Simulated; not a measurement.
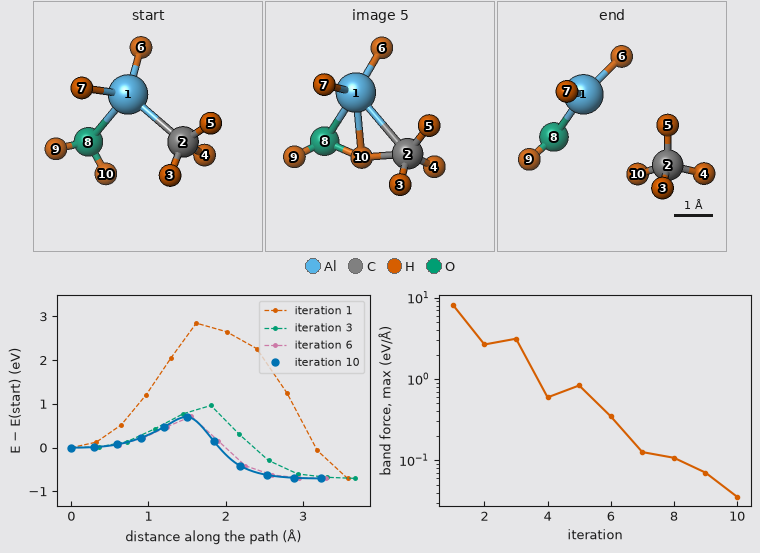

A nudged-elastic-band calculation for CH$_{7}$AlO. Images are numbered from 0 (start) to 10 (end). The plot follows the band through its iterations. A ball-and-stick model, seen from a free direction.

Theory: RKS PBE0-D4/6-31G*. Set-up: 9 movable images; climbing image; force threshold 0.05 eV/Å; iteration limit 56; starting path through a guess of the saddle point.

Question: Did the band converge, and can the barrier be trusted?

Answer: The result is final at these settings. The band converged in 10 iterations. The largest component of the band force went from 8.2 to 0.036 eV/Å. The climbing image converged on the top of the path. Its vibrational analysis gives one imaginary mode (1290i cm⁻¹), as a transition state must have. The first iteration put the highest image at 2.85 eV. The highest point, image 5, lies 0.70 eV above the start and 1.41 eV above the end; the end is at −0.70 eV relative to the start.

Wall-clock times: PBE0-D4/6-31G* vibrational analysis, 84 s; PBE0-D4/6-31G* path search (10 atoms), 3 min. They ran on one thread of Intel Xeon Platinum 8375C (Ice Lake). The times give a sense of scale, and aren't a controlled comparison. The hosts were shared, and the program was a development build.
